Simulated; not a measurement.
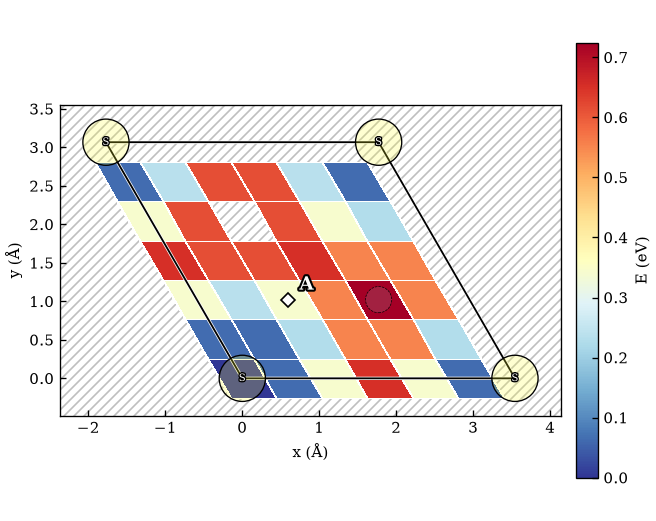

Cl on a two-dimensional sheet of ZrS₂ of the 1H type (3 atoms of substrate and one adsorbate in a 1 × 1 cell). Cl is moved over the surface cell; relaxed at each place: the height of the adsorbate's atoms; substrate rigid; the origin of the map has the adsorbate above S2. Places are given modulo a cell vector. The map is drawn in real space over the plane of the surface. The grid has 6 × 6 points; 9 points were computed and 26 follow by symmetry. At 1 point there is no value. All energies are given in eV relative to the lowest grid point. The magnetic moment jumps between some neighbouring points. With one adsorbate in each 1 × 1 cell, its nearest image is 3.5 Å away, so neighbouring adsorbates interact. Theory: DFT PBE+D3(BJ), scalar-relativistic, plane waves, PAW. Settings: cutoff 420 eV, k-mesh 9×9×1, gaussian smearing 0.05 eV, spin-polarised.

The picture shows one coloured cell a grid point, labelled circles for the atoms of the top layer and small ones for the second layer, the outline of one cell of the plane, hatched blanks where no value was computed, the point A.

Is A at rest? If not, where is it pushed?

Answer. A, at (2/6, 2/6) of the cell vectors, is not a stationary point. The computed force is 0.69 eV/Å in the plane, pointing down and left in the picture (components −0.33 and −0.61 eV/Å).

PAW datasets: the set soft_1.

Timing: a run of the calculation behind this (4 atoms in its input) took 13 min on one thread of Intel Xeon Platinum 8488C (Sapphire Rapids). Launch command: `dft run input.yaml --threads 1 --pin off --max-ram 3072MiB --backend cpu --events-out ev --progress --plain --runs-dir out`. The host was shared, and the program was a development build.
